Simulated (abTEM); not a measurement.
# Simulated microscope pictures of Be along [001]

Be, hexagonal, space group P6₃/mmc (No. 194), a = 2.273 Å and c = 3.577 Å. Multislice simulation (abTEM) with 100 keV electrons focused to a probe of 18 mrad half-angle, through 22 Å of crystal along [001], with the atoms at rest. The potential is that of free atoms plus the change by bonding from a density by PBE in GPAW (a 450 eV cutoff and 12 × 12 × 7 k-points). Columns that are equal by symmetry are averaged. Symbols in the lower left quarter mark the atom columns.

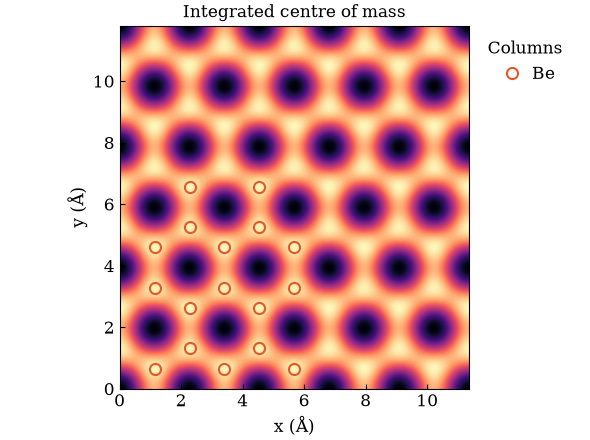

The integrated centre-of-mass signal is built from the deflection of the beam and is bright on the atoms.

The run (abTEM, STEM image, Be) took 4 s on 1 thread of Arm Neoverse V2, shared host.
